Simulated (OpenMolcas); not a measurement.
# SF (Monosulfur monofluoride): a chain of runs

We compute the energy (doublet SF, ROHF/ANO-R0), then the energy (doublet SF, CASSCF(9,6)/ANO-R1), then a single-point energy (doublet SF, CASPT2(9,6)/ANO-R1), then a single-point energy (singlet SF+, CASPT2(8,6)/ANO-R1) of FS. 

Program for the calculation: OpenMolcas 26.06.

### Step 1. Starting point

SF: 2 atoms, total charge 0, spin state doublet. SMILES: `F[S]`. Geometry: relaxed at PBE0-D4/def2-TZVP.

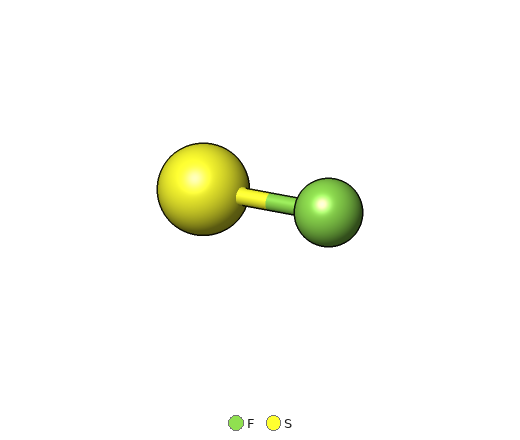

Viewed from a chosen angle; fluorine green, sulfur yellow.

### Step 2. A single-point energy at ROHF/ANO-R0 (sfX2C) (run 1)

geom.xyz reads:

```xyz
2

F      0.000000     0.000000     0.016120
S      0.000000     0.000000     1.610410
```

step1.input reads:

```
&GATEWAY
 Coord = geom.xyz
 Basis = ANO-R0
 Group = NoSym

&SEWARD

&SCF
 UHF
 Spin = 2
 PrOrbitals = 0

&RASSCF
 FileOrb = $Project.UnaOrb
 Spin = 2
 Nactel = 1 0 0
 Inactive = 12
 Ras2 = 1
 OutOrbitals = Canonical
 OrbListing = Nothing
```

The run is started by

```bash
export MOLCAS_MEM=1860
pymolcas step1.input > step1.log
```

Log:

```text
--- Start Module: gateway ---
[...]
--- Stop Module: gateway /rc=_RC_ALL_IS_WELL_ ---
[...]
      Basis functions           14
[...]
--- Start Module: scf ---
[...]
       Convergence after  12 Iterations
[...]
::    Total SCF energy                               -497.9586589551
[...]
      Total spin, S                                     0.5017663690
[...]
--- Stop Module: scf /rc=_RC_ALL_IS_WELL_ ---
--- Start Module: rasscf ---
[...]
      Number of active orbitals                  1
[...]
      Spin quantum number                      0.5
[...]
      Active orbitals                            1
[...]
      Number of CSFs                             1
[...]
      Number of root(s) required                 1
[...]
      Convergence after  8 iterations
[...]
      printout of CI-coefficients larger than  0.05 for root  1
      energy=    -497.958156
      conf/sym  1     Coeff  Weight
             1  u   1.00000 1.00000
      Natural orbitals and occupation numbers for root  1
      sym 1:   1.000000
      ************************************************************************************************************************
      *                                                    Final results                                                     *
[...]
::    RASSCF root number  1 Total energy:   -497.95815640
[...]
      Total electronic charge=   25.000000
      Total            charge=   -0.000000
[...]
      Dipole Moment (debye):
      Origin of the operator (angstrom)=    0.0000    0.0000    1.0162
                   X= -5.4175E-14               Y= -6.0989E-14               Z=  1.9606E-01           Total=  1.9606E-01
      Quadrupole Moment (debye*angstrom):
[...]
--- Stop Module: rasscf /rc=_RC_ALL_IS_WELL_ ---
[...]
```

It took 2.6 s on 1 thread of Intel Xeon 6975P-C (Granite Rapids), shared host; peak memory 0.37 GiB.

### Step 3. The energy at CASSCF(9,6)/ANO-R1 (sfX2C) (run 2)

geom.xyz is that of step 2.

step2.inp reads:

```
&GATEWAY
  COORD=geom.xyz
  BASIS=ANO-R0
  GROUP=NoSym

&SEWARD

&RASSCF
  FILEORB=$CurrDir/step1.RasOrb
  SPIN=2
  NACTEL=9 0 0
  INACTIVE=8
  RAS2=6
  ORBLISTING=Nothing
>>> COPY $Project.RunFile RUNFIL1
>>> COPY $Project.RasOrb INPORB

&GATEWAY
  COORD=geom.xyz
  BASIS=ANO-R1
  GROUP=NoSym

&SEWARD
>>> COPY $Project.RunFile RUNFIL2

&EXPBAS

&RASSCF
  FILEORB=$Project.ExpOrb
  SPIN=2
  NACTEL=9 0 0
  INACTIVE=8
  RAS2=6
  ORBLISTING=Nothing
  ORBAPPEAR=Compact
```

The run is started by

```bash
export MOLCAS_MEM=1860
pymolcas step2.inp > step2.log
```

Log:

```text
--- Start Module: gateway ---
[...]
--- Stop Module: gateway /rc=_RC_ALL_IS_WELL_ ---
[...]
      Basis functions           14
[...]
      Number of active orbitals                  6
[...]
      Spin quantum number                      0.5
[...]
      Active orbitals                            6
[...]
      Number of CSFs                            70
[...]
      Number of root(s) required                 1
[...]
      Convergence after  9 iterations
[...]
      printout of CI-coefficients larger than  0.05 for root  1
      energy=    -498.009298
      conf/sym  111111     Coeff  Weight
             1  2222u0  -0.97626 0.95308
            37  2202u2  -0.13975 0.01953
            39  2ud22u   0.09258 0.00857
            54  2uu22d   0.11852 0.01405
      Natural orbitals and occupation numbers for root  1
      sym 1:   1.999534   1.974146   1.933772   1.996944   1.024907   0.070697
      ************************************************************************************************************************
      *                                                    Final results                                                     *
[...]
::    RASSCF root number  1 Total energy:   -498.00929769
[...]
      Basis functions           32
[...]
--- Start Module: expbas ---
[...]
--- Stop Module: expbas /rc=_RC_ALL_IS_WELL_ ---
--- Start Module: rasscf ---
[...]
      Convergence after 13 iterations
[...]
      Natural orbitals and occupation numbers for root  1
      sym 1:   1.999692   1.993349   1.967439   1.999531   1.006231   0.033759
      ************************************************************************************************************************
      *                                                    Final results                                                     *
[...]
::    RASSCF root number  1 Total energy:   -498.15329487
[...]
      Total electronic charge=   25.000000
      Total            charge=   -0.000000
[...]
      Dipole Moment (debye):
      Origin of the operator (angstrom)=    0.0000    0.0000    1.0162
                   X= -4.7789E-09               Y=  1.5004E-08               Z=  9.8361E-01           Total=  9.8361E-01
      Quadrupole Moment (debye*angstrom):
[...]
--- Stop Module: rasscf /rc=_RC_ALL_IS_WELL_ ---
[...]
```

Wall time 4.2 s (1 thread of Intel Xeon 6975P-C (Granite Rapids), shared host); peak memory 0.37 GiB.

### Step 4. The energy at CASPT2(9,6)/ANO-R1 (sfX2C, ipea shift 0.25 Eh, pt2 variant SS) (run 3)

geom.xyz is that of step 3.

step3.input reads:

```
&GATEWAY
  Coord=geom.xyz
  Basis=ANO-R1
  Group=NoSym

&SEWARD

&RASSCF
  FileOrb=$CurrDir/step2.RasOrb
  Spin=2
  Nactel=9 0 0
  Inactive=8
  Ras2=6
  OrbListing=Nothing
  OrbAppear=Compact

&CASPT2
  Imaginary=0.2
```

The run is started by

```bash
export MOLCAS_MEM=1860
pymolcas step3.input > step3.log
```

Log:

```text
--- Start Module: gateway ---
[...]
--- Stop Module: gateway /rc=_RC_ALL_IS_WELL_ ---
[...]
      Basis functions           32
[...]
--- Start Module: rasscf ---
[...]
      Number of active orbitals                  6
[...]
      Spin quantum number                      0.5
[...]
      Active orbitals                            6
[...]
      Number of CSFs                            70
[...]
      Number of root(s) required                 1
[...]
      Convergence after  4 iterations
[...]
      printout of CI-coefficients larger than  0.05 for root  1
      energy=    -498.153295
      conf/sym  111111     Coeff  Weight
             1  2222u0  -0.98998 0.98005
            37  2202u2  -0.11353 0.01289
            54  2uu22d   0.06032 0.00364
      Natural orbitals and occupation numbers for root  1
      sym 1:   1.999692   1.993349   1.967439   1.999531   1.006231   0.033758
      ************************************************************************************************************************
      *                                                    Final results                                                     *
[...]
::    RASSCF root number  1 Total energy:   -498.15329487
[...]
      Total electronic charge=   25.000000
      Total            charge=   -0.000000
[...]
      Dipole Moment (debye):
      Origin of the operator (angstrom)=    0.0000    0.0000    1.0162
                   X= -9.1541E-08               Y=  2.8139E-07               Z=  9.8360E-01           Total=  9.8360E-01
      Quadrupole Moment (debye*angstrom):
[...]
--- Stop Module: rasscf /rc=_RC_ALL_IS_WELL_ ---
--- Start Module: caspt2 ---
[...]
      E2 (Variational):          -0.2620972933
      Total energy:            -498.4153921645
[...]
      Reference weight:           0.92804
[...]
::    CASPT2 Root  1     Total energy:   -498.41539216
[...]
--- Stop Module: caspt2 /rc=_RC_ALL_IS_WELL_ ---
[...]
```

Wall time 1.9 s (1 thread of Intel Xeon 6975P-C (Granite Rapids), shared host); peak memory 0.38 GiB.

### Step 5. The singlet cation: a single-point energy at CASPT2(8,6)/ANO-R1 (sfX2C, ipea shift 0.25 Eh, pt2 variant SS) (run 4)

step4.input reads:

```
&GATEWAY
 COORD
 2
 angstrom
 F        0.000000       0.000000       0.016120
 S        0.000000       0.000000       1.610410
 BASIS=ANO-R1
 GROUP=NoSym

&SEWARD

&RASSCF
 FILEORB=$CurrDir/step2.RasOrb
 SPIN=1
 NACTEL=8 0 0
 INACTIVE=8
 RAS2=6
 ORBLISTING=Nothing
 ORBAPPEAR=Compact

&CASPT2
 IMAGINARY=0.2
```

The run is started by

```bash
export MOLCAS_MEM=1860
pymolcas step4.input > step4.log
```

Log:

```text
--- Start Module: gateway ---
[...]
--- Stop Module: gateway /rc=_RC_ALL_IS_WELL_ ---
[...]
      Basis functions           32
[...]
--- Start Module: rasscf ---
[...]
      Number of active orbitals                  6
[...]
      Spin quantum number                      0.0
[...]
      Active orbitals                            6
[...]
      Number of CSFs                           105
[...]
      Number of root(s) required                 1
[...]
      Convergence after 10 iterations
[...]
      printout of CI-coefficients larger than  0.05 for root  1
      energy=    -497.775742
      conf/sym  111111     Coeff  Weight
             1  222200   0.69155 0.47824
             3  222020  -0.69156 0.47826
            34  220202  -0.07789 0.00607
            36  220022   0.07789 0.00607
            38  2ud2ud   0.06336 0.00401
            45  u2du2d  -0.06336 0.00401
[...]
      Natural orbitals and occupation numbers for root  1
      sym 1:   1.979401   1.979402   1.951822   1.019923   1.019957   0.049494
      ************************************************************************************************************************
      *                                                    Final results                                                     *
[...]
::    RASSCF root number  1 Total energy:   -497.77574203
[...]
      Total electronic charge=   24.000000
      Total            charge=    1.000000
[...]
      Dipole Moment (debye):
      Origin of the operator (angstrom)=    0.0000    0.0000    1.0162
                   X= -6.0060E-08               Y=  1.8468E-07               Z=  2.4539E+00           Total=  2.4539E+00
      Center of Charge (angstrom)
[...]
--- Stop Module: rasscf /rc=_RC_ALL_IS_WELL_ ---
--- Start Module: caspt2 ---
[...]
      E2 (Variational):          -0.2461135899
      Total energy:            -498.0218556247
[...]
      Reference weight:           0.92867
[...]
::    CASPT2 Root  1     Total energy:   -498.02185562
[...]
--- Stop Module: caspt2 /rc=_RC_ALL_IS_WELL_ ---
[...]
```

Run time: 2.3 s. Hardware: 1 thread of Intel Xeon 6975P-C (Granite Rapids), shared host; peak memory 0.38 GiB.

### Step 6. The series

| run | level | active rule | inactive | partner | energy (Eh) | dipole moment (D) of the reference | wall time |
| --- | --- | --- | --- | --- | --- | --- | --- |
| 1 | ROHF/ANO-R0 (sfX2C) | – | – | base | -497.958156 | 0.20 | 2.6 s |
| 2 | CASSCF(9,6)/ANO-R1 (sfX2C) | frontier window | 8 | base | -498.153295 | 0.98 | 4.2 s |
| 3 | CASPT2(9,6)/ANO-R1 (sfX2C, ipea shift 0.25 Eh, pt2 variant SS) | frontier window | 8 | base | -498.415392 | 0.98 | 1.9 s |
| 4 | CASPT2(8,6)/ANO-R1 (sfX2C, ipea shift 0.25 Eh, pt2 variant SS) | frontier window | 8 | cation | -498.021856 | – | 2.3 s |

### Step 7. Summary of results

| quantity | value |
| --- | --- |
| singlet cation: total energy | -498.02186 Eh |
| vertical ionisation energy (to the singlet cation) | 10.709 eV |

What this shows: Removing an electron at fixed nuclei costs 10.71 eV (247 kcal/mol). Only the singlet of the ionised species was computed; a triplet could lie lower. In run 1 the basis is minimal, so the values are rough. All runs together took 11 s, the longest 4.2 s.
